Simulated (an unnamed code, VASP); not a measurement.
## Cross-check of Ni (free-standing square Ni monolayer, spacing 2.778 A) between VASP and the unnamed code

One calculation is typed for both programs; each brings its own data sets and cutoff. How far apart do they land?

Main program and level: unnamed code; plane waves, with VASP 6.6.1 beside it; single point at PBE.

## 1. The structure

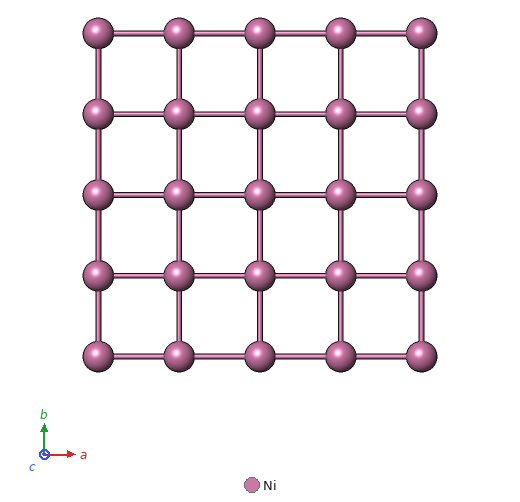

The starting structure, seen from above (nickel pink). 4×4×1 cells are drawn. Some periodic images of atoms are drawn too.

The cell holds 1 atom: 1 Ni. Its edges and angles: a = 2.778 Å, b = 2.778 Å, c = 14.000 Å, α = 90.0°, β = 90.0°, γ = 90.0°. Model lattice. Vacuum lies along c.

## 2. The unnamed code: single point, PBE

The unnamed code runs on its default PAW (the set named soft_2) files.

A single point gives forces, pressure and levels at one fixed geometry, so differences don't come from the geometry; what else differs is listed under the comparison.

input.yaml

```yaml
crystal:
  lattice:
    - [2.778, 0.0, 0.0]
    - [0.0, 2.778, 0.0]
    - [0.0, 0.0, 14.0]
  atoms:
    - { symbol: Ni, position: [0.0, 0.0, 0.5], spin: 1.0 }
hamiltonian:
  xc: pbe
  pseudopotentials: { kind: paw }
magnetization:
  spin_polarized: true
kpoints:
  mp_grid: { grid: [12, 12, 1] }
scf:
  occupations: { method: methfessel_paxton, width: 0.1 }
  n_extra_bands: 6
output:
  forces: true
  eigenvalues: true
```

The run is started by

```sh
$ dft run input.yaml --threads 2 --pin off --max-ram 4608MiB --backend cpu --events-out ev --progress --plain --runs-dir out
```

Numbers of over 12 decimals in the logs are rounded to 6 here.

The log of the run:

```text
scf.n_extra_bands = 6 over 9 filled bands (N_el = 18.0): the run solves 15 bands
Engine: dft, aarch64-unknown-linux-gnu
Pseudopotentials: kind: paw
Pseudopotential: Ni, paw, valence charge 18, recommended cutoff 420 eV (normal), Ni.paw
Functional definition: PBE
  parameter kappa = 0.804
  parameter beta = 0.066725
  exchange = pbe_x(kappa = kappa, mu = beta*pi^2/3)
  correlation = pbe_c(beta = beta)
Crystal: 1 atoms, lattice volume = 108.042 Å³
Basis set: ecut = 420 eV, 2147 PW (Γ), exchange–correlation on 40×40×192 points (8 copies of the dense FFT grid, shifted against one another)
Bands: 15, of which v1, the nominal top of the filled ones, is band 9 counted from 1 (8 counted from 0)
Symmetry: 16 space group operations
Space group: P4/mmm (ITA 123), of the structure as read, at distance tolerance 4.8e-5 Å
Magnetic group: BNS 123.339 (UNI 999), of the structure as read, at distance tolerance 4.8e-5 Å
k-points: 28 of 144
Non-local potential: Ni, projectors of the file, l = 0: 3, l = 1: 2, l = 2: 3, l = 3: 1
PAW form: soft (Blöchl's): semilocal exchange-correlation on the pseudo side does not see the compensation charge
PAW one-centre angular grid: Ni, 590 points (default); XC on 64 Gauss nodes
Initial density: superposition of atomic densities (neutral atoms: chi_scale 0, normalization atom)
Starting moments: Σ|m| = 1 μB on 1 of 1 site
Initial wavefunctions: pseudopotential atomic-orbital guess
Functional: x = pbe(κ = 0.804, μ = 0.219515), c = pbe(β = 0.066725)
SCF iter   1: F=—  HF=-5836.257012 eV  |F-HF|=—  |Δ(HF+E_count)|=         —  Δρ=3.07e-2 (↑3.07e-2 ↓1.15e-2)  dr2=1.33e0  dr2_m=1.03e-1  M=1.118 μB ∫|m|=1.144 μB  β_m=0.30  ethr=3.10e-3  ⟨swp⟩=5.3  Hψ=4477  notcnv=0
Mixer restart at iter 1: flushing history
preconditioner: auto → LDOS  [metal: Δε(μ)=0.024 eV  Ē_g=7.870 eV  σ=0.100 eV  W_gap=0.13  n_scr=8 (ndim 8)  ℏωp=11.3 eV  f_vac=0.704  D(μ)=6.85/eV (n_scr^D=78)]
spin=Collinear: LDOS preconditioning applied to the charge; magnetization (m = ρ↑ − ρ↓) channel mixes plain (no charge-response kernel on spin).
SCF iter   2: F=—  HF=-5836.645289 eV  |F-HF|=—  |Δ(HF+E_count)|=   3.88e-1  Δρ=1.72e-2 (↑1.72e-2 ↓5.07e-3)  dr2=3.14e-1  dr2_m=8.00e-2  M=1.156 μB ∫|m|=1.187 μB  β_m=0.47  ethr=3.10e-3  ⟨swp⟩=2.4  Hψ=1810  notcnv=0  defer=68
SCF iter   3: F=—  HF=-5837.121316 eV  |F-HF|=—  |Δ(HF+E_count)|=   4.76e-1  Δρ=6.89e-3 (↑3.60e-3 ↓6.89e-3)  dr2=7.84e-2  dr2_m=6.47e-3  M=1.059 μB ∫|m|=1.125 μB  β_m=0.58  ethr=1.75e-3  ⟨swp⟩=3.0  Hψ=1426  notcnv=0  defer=68
SCF iter   4: F=—  HF=-5837.274207 eV  |F-HF|=—  |Δ(HF+E_count)|=   1.53e-1  Δρ=6.17e-3 (↑1.98e-3 ↓6.17e-3)  dr2=1.46e-2  dr2_m=1.50e-2  M=0.978 μB ∫|m|=1.084 μB  β_m=0.79  ethr=4.36e-4  ⟨swp⟩=2.7  Hψ=1629  notcnv=0  defer=68
SCF iter   5: F=—  HF=-5837.306443 eV  |F-HF|=—  |Δ(HF+E_count)|=   3.22e-2  Δρ=1.50e-3 (↑9.94e-4 ↓1.50e-3)  dr2=2.92e-4  dr2_m=1.35e-3  M=0.959 μB ∫|m|=1.077 μB  β_m=0.78  ethr=8.10e-5  ⟨swp⟩=2.1  Hψ=1547  notcnv=0  defer=72
SCF iter   6: F=—  HF=-5837.306825 eV  |F-HF|=—  |Δ(HF+E_count)|=   3.83e-4  Δρ=2.21e-4 (↑7.72e-5 ↓2.21e-4)  dr2=1.38e-5  dr2_m=1.32e-5  M=0.959 μB ∫|m|=1.075 μB  β_m=0.89  ethr=1.62e-6  ⟨swp⟩=2.2  Hψ=1337  notcnv=0  defer=71
SCF iter   7: F=—  HF=-5837.306843 eV  |F-HF|=—  |Δ(HF+E_count)|=   1.80e-5  Δρ=2.43e-4 (↑7.69e-5 ↓2.43e-4)  dr2=1.96e-5  dr2_m=2.39e-5  M=0.959 μB ∫|m|=1.074 μB  β_m=0.89  ethr=7.67e-8  ⟨swp⟩=2.1  Hψ=1272  notcnv=0  defer=71
SCF iter   8: F=—  HF=-5837.298396 eV  |F-HF|=—  |Δ(HF+E_count)|=         —  Δρ=1.19e-3 (↑3.74e-5 ↓1.19e-3)  dr2=2.60e-4  dr2_m=3.54e-4  M=0.957 μB ∫|m|=1.075 μB  β_m=0.89  ethr=7.67e-8  ⟨swp⟩=2.0  Hψ=1102  notcnv=0  defer=71
Mixer restart at iter 8: flushing history
iteration 8: the input's own smearing fills from here on; a Gaussian of 0.1 eV has filled iterations ahead of it
SCF iter   9: F=—  HF=-5837.298401 eV  |F-HF|=—  |Δ(HF+E_count)|=   4.42e-6  S|Δr|=    0.00e0  Δρ=2.47e-4 (↑9.97e-5 ↓2.47e-4)  dr2=2.31e-5  dr2_m=5.69e-6  M=0.957 μB ∫|m|=1.075 μB  β_m=0.82  ethr=7.67e-8  ⟨swp⟩=2.1  Hψ=1295  notcnv=0  defer=71
SCF iter  10: F=—  HF=-5837.298392 eV  |F-HF|=—  |Δ(HF+E_count)|=   8.64e-6  S|Δr|=    0.00e0  Δρ=1.61e-4 (↑1.46e-5 ↓1.61e-4)  dr2=4.69e-6  dr2_m=7.25e-6  M=0.957 μB ∫|m|=1.075 μB  β_m=0.87  ethr=7.67e-8  ⟨swp⟩=2.4  Hψ=1260  notcnv=0  defer=71
SCF iter  11: F=—  HF=-5837.298393 eV  |F-HF|=—  |Δ(HF+E_count)|=   6.53e-7  S|Δr|=    0.00e0  Δρ=1.06e-4 (↑1.40e-5 ↓1.06e-4)  dr2=2.77e-6  dr2_m=2.66e-6  M=0.957 μB ∫|m|=1.075 μB  β_m=0.94  ethr=2.60e-8  ⟨swp⟩=2.3  Hψ=1012  notcnv=0  defer=71
SCF iter  12: F=—  HF=-5837.298393 eV  |F-HF|=—  |Δ(HF+E_count)|=   5.22e-7  S|Δr|=    0.00e0  Δρ=4.99e-5 (↑1.27e-5 ↓4.99e-5)  dr2=7.61e-7  dr2_m=5.78e-7  M=0.957 μB ∫|m|=1.075 μB  β_m=0.97  ethr=1.54e-8  ⟨swp⟩=2.3  Hψ=1051  notcnv=0  defer=71
SCF iter  13: F=—  HF=-5837.298394 eV  |F-HF|=—  |Δ(HF+E_count)|=   2.45e-7  S|Δr|=    0.00e0  Δρ=2.01e-5 (↑5.62e-6 ↓2.01e-5)  dr2=1.49e-7  dr2_m=8.67e-8  M=0.957 μB ∫|m|=1.075 μB  β_m=0.98  ethr=4.23e-9  ⟨swp⟩=2.4  Hψ=1174  notcnv=0  defer=71
SCF iter  14: F=-5837.298394 eV  HF=-5837.298394 eV  |F-HF|=5.38e-10  |Δ(HF+E_count)|=   4.73e-8  S|Δr|=    0.00e0  Δρ=1.72e-6 (↑7.69e-7 ↓1.72e-6)  dr2=6.72e-10  dr2_m=9.92e-10  M=0.957 μB ∫|m|=1.075 μB  ethr=5.56e-10  ⟨swp⟩=9.5  Hψ=4419  notcnv=0
SCF 1 converged in 14 iterations: F = -5837.298394 eV  dr2 = 6.72e-10
  greatest PAW one-centre occupation: 1.002 electrons in one spin orbital (limit 2), on the Ni atom at site 0 (counted from 0), in its partial waves of l = 1
this state was not tested for a lower state beside it, because cold or Methfessel-Paxton smearing, or corrected tetrahedra, fill the levels in a way that the test cannot read (fill_not_monotonic; see scf.lower_state_search)
SCF converged after 14 iterations
Magnetization: 0.9572 μB (9.4786 up, 8.5214 down)
Absolute magnetization: 1.0752 μB (∫|ρ↑−ρ↓|, with the PAW one-centre terms)
Spin contamination: 0.0173 ħ² per cell (⟨S²⟩ above its minimum at these occupations)
Per-site moments (μB) at R_I (Å): [(1.009879, 1.145925)]
Free energy (F): -5837.298394 eV
Harris-Foulkes:  -5837.298394 eV  (|F-HF|=5.38e-10)
Internal energy: -5837.298128 eV  (E = F + TS)
E sigma→0 (E₀):  -5837.298327 eV
Entropy (-TS):   -0.000265 eV (-0.265 meV/atom)
Fermi energy:    -2.516860 eV
--- Per-component energies (eV) ---
  E_band       = -638.803279
  E_kinetic    = 277.666584
  E_local      = -11480.519056  (includes V_loc(G=0)·N_el)
  E_nonlocal   = 646.901159
  E_hartree    = 5280.450792
  E_xc         = -79.465020
  E_vxc        = -101.990395  (∫ρ·V_xc dr)
  E_paw        = -1638.786056  (= ΣΔE_a)
  E_vpaw       = -541.762819  (= ΣTr[D̂ρ^β])
  E_aug_tail   = 0.000504  (compensation charges beyond the density's cutoff)
  E_ewald      = 1156.452964
  E_smearing   = -0.000265  (= −TS)
  E_closure    = 0.000000  (closes the sum)
  Σ components = -5837.298394   (vs F -5837.298394, Δ=0.00e0)
--- Forces (eV/Å), atoms counted from 1 ---
  atom   1  Ni     0.00000000     0.00000000     0.00000000
  max |Σ_I F_I| component: 1.97e-31 eV/Å
--- Band table (eV; the first three rows and the last of 56) ---
  k-point 0 ↑: bands = [... 5 lower, -4.6740, -3.7220, -3.6596, -3.6596, -3.4316, -0.8461, 2.0574, 3.2021, ... 2 higher]
  k-point 1 ↑: bands = [... 5 lower, -4.6362, -3.7311, -3.7010, -3.6557, -3.4608, -0.6671, 2.1891, 3.3420, ... 2 higher]
  k-point 2 ↑: bands = [... 5 lower, -4.5118, -3.9029, -3.6450, -3.6420, -3.5396, -0.1667, 2.5849, 3.7589, ... 2 higher]
  k-point 27 ↓: bands = [... 5 lower, -2.9786, -2.9786, -2.7122, -2.0941, 2.9567, 2.9567, 5.2877, 7.1786, ... 2 higher]
```

Wall time 4.2 s (2 threads of Arm Neoverse V1, shared host); peak memory 0.39 GiB; 8 s of CPU time.

## 3. VASP: single point, PBE

The same cell, functional, mesh and smearing now go to VASP, with its own data sets and cutoff.

Lines of VASP's logs that name or quote its potential files are left out.

INCAR

```
SYSTEM = Ni
PREC = Normal
ENCUT = 350
EDIFF = 1E-07
NELM = 150
ISMEAR = 1
SIGMA = 0.1
LREAL = .FALSE.
ALGO = Normal
GGA = PE
NBANDS = 11
ISPIN = 2
MAGMOM = 1
LMAXMIX = 4
LORBIT = 11
LWAVE = .FALSE.
LCHARG = .TRUE.
KPAR = 4
AMIX = 0.2
BMIX = 1E-04
AMIX_MAG = 0.8
BMIX_MAG = 1E-04
LASPH = .TRUE.
```

POSCAR

```
Ni
1.0
    2.7780000000      0.0000000000      0.0000000000
    0.0000000000      2.7780000000      0.0000000000
    0.0000000000      0.0000000000     14.0000000000
Ni
1
Direct
    0.0000000000      0.0000000000      0.5000000000
```

KPOINTS

```
Automatic mesh
0
Gamma
12 12 1
0 0 0
```

The projector-augmented-wave data sets are Ni (PBE family, release 64).

The run is started by

```sh
$ mpirun -np 4 vasp_std
```

The log of the run:

```text
[banner, memory and clock lines left out]
running    4 mpi-ranks, on    1 nodes
 distrk:  each k-point on    1 cores,    4 groups
 distr:  one band on    1 cores,    1 groups

 POSCAR found type information on POSCAR Ni
 POSCAR found :  1 types and       1 ions
 LDA part: xc-table for (Slater+PW92), standard interpolation
 POSCAR, INCAR and KPOINTS ok, starting setup
 FFT: planning ... GRIDC
 FFT: planning ... GRID_SOFT
 FFT: planning ... GRID
 WAVECAR not read
 entering main loop
       N       E                     dE             d eps       ncg     rms          rms(c)
DAV:   1     0.350894554514E+02    0.35089E+02   -0.27412E+03  1240   0.475E+02
DAV:   2    -0.252990983334E+01   -0.37619E+02   -0.36173E+02  1360   0.141E+02
DAV:   3    -0.338223552762E+01   -0.85233E+00   -0.84979E+00  1464   0.223E+01
DAV:   4    -0.339046630782E+01   -0.82308E-02   -0.82297E-02  1582   0.261E+00
DAV:   5    -0.339056716448E+01   -0.10086E-03   -0.10085E-03  1424   0.197E-01    0.653E+00
DAV:   6    -0.311072206766E+01    0.27985E+00   -0.43498E+00  1448   0.233E+01    0.323E+00
DAV:   7    -0.307453053839E+01    0.36192E-01   -0.23949E-01  1439   0.553E+00    0.166E+00
DAV:   8    -0.307372704897E+01    0.80349E-03   -0.60155E-02  1304   0.226E+00    0.981E-01
DAV:   9    -0.307859073236E+01   -0.48637E-02   -0.13880E-02  1313   0.952E-01    0.865E-01
DAV:  10    -0.307760853889E+01    0.98219E-03   -0.75442E-03  1286   0.941E-01    0.724E-01
DAV:  11    -0.306663178008E+01    0.10977E-01   -0.16288E-02  1286   0.162E+00    0.486E-01
DAV:  12    -0.307949505999E+01   -0.12863E-01   -0.59157E-03  1286   0.916E-01    0.177E-01
DAV:  13    -0.308020653444E+01   -0.71147E-03   -0.10969E-03  1283   0.343E-01    0.872E-02
DAV:  14    -0.308065391210E+01   -0.44738E-03   -0.26495E-04  1268   0.183E-01    0.402E-02
DAV:  15    -0.308079673691E+01   -0.14282E-03   -0.61130E-05  1265   0.747E-02    0.253E-02
DAV:  16    -0.308081521832E+01   -0.18481E-04   -0.16314E-05  1300   0.367E-02    0.236E-02
DAV:  17    -0.308080427217E+01    0.10946E-04   -0.47615E-05  1282   0.751E-02    0.100E-02
DAV:  18    -0.308082407403E+01   -0.19802E-04   -0.33638E-06  1268   0.178E-02    0.397E-03
DAV:  19    -0.308082935087E+01   -0.52768E-05   -0.64346E-07  1271   0.851E-03    0.942E-04
DAV:  20    -0.308082962096E+01   -0.27009E-06   -0.45056E-08  1234   0.218E-03    0.420E-04
DAV:  21    -0.308082962593E+01   -0.49649E-08   -0.15949E-08  1010   0.124E-03
   1 F= -.30808296E+01 E0= -.30806677E+01  d E =-.485874E-03  mag=     0.9580
```

OUTCAR, selected parts (step 3):

```text
ion  position               nearest neighbor table
   1  0.000  0.000  0.500-

  LATTYP: Found a simple tetragonal cell.
 ALAT       =     2.7780000000
 C/A-ratio  =     5.0395968323

 Subroutine GETGRP returns: Found 16 space group operations
 (whereof 16 operations were pure point group operations)

The static configuration has the point symmetry D_4h.

 Found     28 irreducible k-points:

   k-points           NKPTS =     28   k-points in BZ     NKDIM =     28   number of bands    NBANDS=     11

   dimension x,y,z NGX =    14 NGY =   14 NGZ =   64
   dimension x,y,z NGXF=    28 NGYF=   28 NGZF=  128

   ENCUT  =  350.0 eV  25.72 Ry    5.07 a.u.   4.24  4.24 21.36*2*pi/ulx,y,z

   NELECT =      10.0000    total number of electrons

 k-points in reciprocal lattice and weights: Automatic mesh
   0.00000000  0.00000000  0.00000000       0.007
   0.08333333  0.00000000  0.00000000       0.028
   0.16666667  0.00000000  0.00000000       0.028
   0.25000000  0.00000000  0.00000000       0.028
   0.33333333  0.00000000  0.00000000       0.028
   0.41666667  0.00000000  0.00000000       0.028
   0.50000000  0.00000000  0.00000000       0.014
   0.08333333  0.08333333  0.00000000       0.028
   0.16666667  0.08333333  0.00000000       0.056
[...]
0.50000000  0.41666667  0.00000000       0.028
   0.50000000  0.50000000  0.00000000       0.007

 average (electrostatic) potential at core
       1 -94.1183

 E-fermi :  -3.4084

 spin component 1
 k-point     1 :       0.0000    0.0000    0.0000
  band No.  band energies     occupation
    ...
      2      -5.5502      1.00000
      3      -4.6019      1.00000
      4      -4.5406      1.00000
      5      -4.5406      1.00000
      6      -4.3093      1.00000
      7      -1.7164     -0.00000
      8       1.1717      0.00000
      9       2.3246      0.00000
     10       2.7179      0.00000
     11       5.7892      0.00000

 k-point     2 :       0.0833    0.0000    0.0000
  band No.  band energies     occupation
    ...
      2      -5.5125      1.00000
      3      -4.6115      1.00000
      4      -4.5810      1.00000
      5      -4.5367      1.00000
      6      -4.3384      1.00000
      7      -1.5379     -0.00000
      8       1.3035      0.00000
      9       2.4644      0.00000
     10       2.8479      0.00000
     11       5.9286      0.00000

 k-point     3 :       0.1667    0.0000    0.0000
  band No.  band energies     occupation
    ...
      2      -5.3881      1.00000
      3      -4.7821      1.00000
      4      -4.5260      1.00000
      5      -4.5221      1.00000
      6      -4.4168      1.00000
      7      -1.0382      0.00000
      8       1.6994      0.00000
      9       2.8814      0.00000
     10       3.2384      0.00000
     11       6.3430      0.00000

 k-point     4 :       0.2500    0.0000    0.0000
  band No.  band energies     occupation
    ...
      2      -5.0908      1.00000
      3      -4.9784      1.00000
      4      -4.5213      1.00000
      5      -4.5114      1.00000
      6      -4.4349      1.00000
      7      -0.2770      0.00000
      8       2.3601      0.00000
      9       3.5674      0.00000
     10       3.8841      0.00000
     11       4.9547      0.00000

 k-point     5 :       0.3333    0.0000    0.0000
  band No.  band energies     occupation
    ...
      2      -5.1475      1.00000
      3      -4.6231      1.00000
      4      -4.4968      1.00000
      5      -4.4635      1.00000
      6      -4.2256      1.00000
      7       0.7016      0.00000
      8       2.5713      0.00000
      9       3.3096      0.00000
     10       4.5011      0.00000
     11       4.8283      0.00000

 k-point     6 :       0.4167    0.0000    0.0000
  band No.  band energies     occupation
      1      -5.5383      1.00000
      2      -5.2592      1.00000
      3      -4.6960      1.00000
      4      -4.4861      1.00000
      5      -4.3192      1.00000
      6      -3.0810     -0.00002
      7       0.4865      0.00000
      8       1.8238      0.00000
      9       4.5014      0.00000
     10       5.3260      0.00000
    ...

  Total       -3.2141673     -3.2141673     -0.0430277      0.0000000      0.0000000      0.0000000
  in kB      -47.6635679    -47.6635679     -0.6380664      0.0000000      0.0000000      0.0000000
  external PRESSURE =     -31.9884007 kB  Pullay stress =       0.0000000 kB

  energy-cutoff  :      350.00
  volume of cell :      108.04
      direct lattice vectors                 reciprocal lattice vectors
     2.778000000  0.000000000  0.000000000     0.359971202  0.000000000  0.000000000
     0.000000000  2.778000000  0.000000000     0.000000000  0.359971202  0.000000000
     0.000000000  0.000000000 14.000000000     0.000000000  0.000000000  0.071428571

 POSITION                                       TOTAL-FORCE (eV/Angst)
 -----------------------------------------------------------------------------------
      0.00000      0.00000      7.00000         0.000000      0.000000      0.000000
 -----------------------------------------------------------------------------------
    total drift:                               -0.000000      0.000000      0.000000

  FREE ENERGIE OF THE ION-ELECTRON SYSTEM (eV)
  ---------------------------------------------------
  free  energy   TOTEN  =        -3.0808296259 eV

  energy  without entropy=       -3.0803437517  energy(sigma->0) =       -3.08066767

 total charge
# of ion       s       p       d       tot
------------------------------------------
    1        0.398   0.099   8.267   8.765

 magnetization (x)
# of ion       s       p       d       tot
------------------------------------------
    1       -0.000  -0.007   1.003   0.995

[... 6 further parts left out ...]
```

## 4. Comparison

Known differences besides the PAW data sets themselves: the data sets hold 18 valence electrons in the unnamed code (default PAW (the set named soft_2) files) and 10 in VASP; the cutoff is 420 eV in the unnamed code and 350 eV in VASP (PREC = Normal); site moments are counted in spheres of each program's own size. Total energies have different zeros and are not compared.

Both answers:

| quantity | unnamed code | VASP | difference |
| --- | --- | --- | --- |
| total moment (μB) | 0.96 | 0.96 | 0.00 |
| moment on Ni1 (μB) | 1.01 | 0.99 | +0.02 |

## 5. Outcome

- difference in moment on Ni1 (single point, PBE): 0.015 μB

The difference in moment on Ni1 is 0.015 μB (single point, PBE). Differences of this kind measure data sets and numerical settings, not the functional's error against experiment.

[Lines on the potential files, build, host, timing and source positions are cut from VASP's logs without a mark.]

[Logs are printed without paths, hosts, clocks, repeated set-up lines and the standing remarks that a program may print on its own settings, such as how far it seeks lower states.]

[Hosts, paths, dates, database ids (printed as entryN), source tags and the programs' standing remarks are cut or masked in the printed files.]
